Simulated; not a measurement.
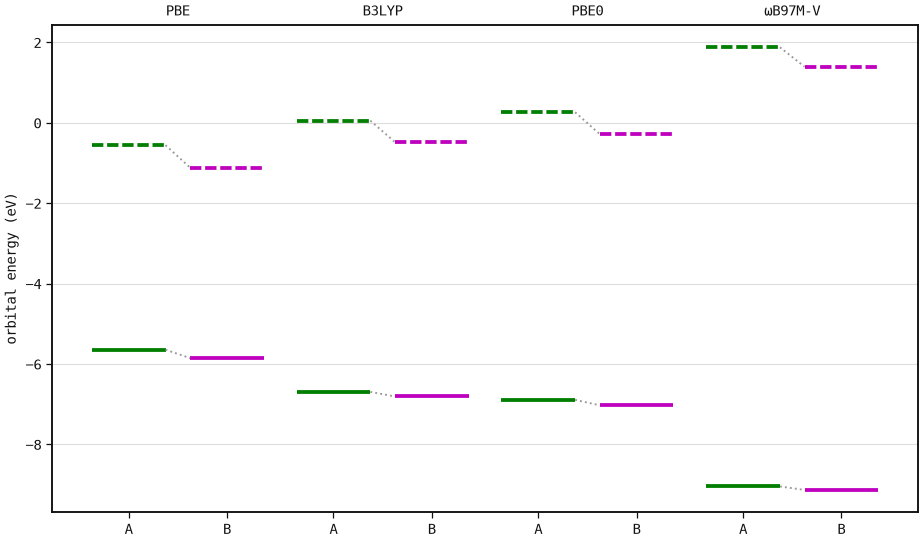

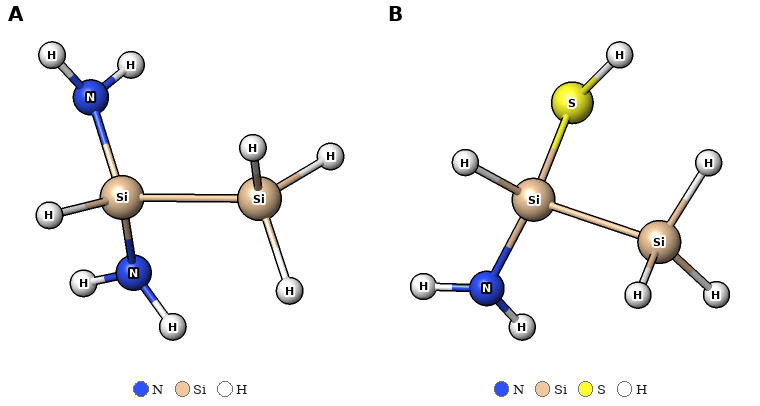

One change: A, Si₂N₂H₈ (SMILES N[SiH](N)[SiH3]), becomes B, Si₂NH₇S (SMILES N[Si@@H]([SiH3])S). NH₂ on Si is replaced by SH. HOMO (solid) and LUMO (dashed) computed in def2-TZVPP at PBE0-D4/def2-TZVP geometries, both minima by their frequencies, gas phase. Empty levels above zero depend strongly on the basis.

Question: What does the change do to HOMO and LUMO?

Answer: PBE: the HOMO falls by 0.21 eV, the LUMO falls by 0.56 eV, and the separation goes from 5.09 to 4.74 eV. B3LYP: the HOMO falls by 0.11 eV, the LUMO falls by 0.53 eV, and the separation goes from 6.75 to 6.33 eV. PBE0: the HOMO falls by 0.14 eV, the LUMO falls by 0.54 eV, and the separation goes from 7.15 to 6.75 eV. ωB97M-V: the HOMO falls by 0.09 eV, the LUMO falls by 0.48 eV, and the separation goes from 10.93 to 10.53 eV.

Question: Do the functionals agree on the effect?

Answer: They agree on the direction for both levels; the HOMO shift lies between −0.21 and −0.09 eV and the LUMO shift between −0.56 and −0.48 eV, while the separations themselves differ by up to 5.8 eV between functionals.
